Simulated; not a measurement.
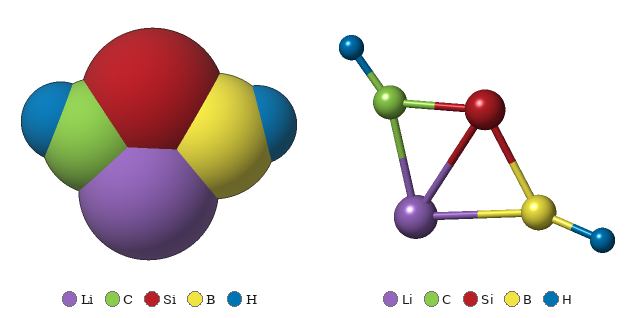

The same structure drawn twice, from different directions.

Computed geometry: PBE-D4/def2-SVP optimisation. No frequency run is at hand to confirm it as a minimum.

Q: What is the molecular formula?

A: CH₂BLiSi, 6 atoms: 1 carbon, 2 hydrogen, 1 boron, 1 lithium and 1 silicon.

Q: Which point group does it belong to?

A: Cs.

Q: How many atoms are distinct by symmetry?

A: 6: 1 Li, 1 C, 1 Si, 1 B, 1 H, 1 H.

Q: How many bonds of each kind are drawn?

A: 1 C–Li, 1 C–Si, 1 B–Li, 1 C–H, 1 B–Si, 1 Li–Si, 1 B–H. Sticks follow a distance rule.

Timing: the calculation behind this (6 atoms in its input) needed 33 s (wall time) on 2 threads of Arm Neoverse V1. The host was shared, and the program was a development build.
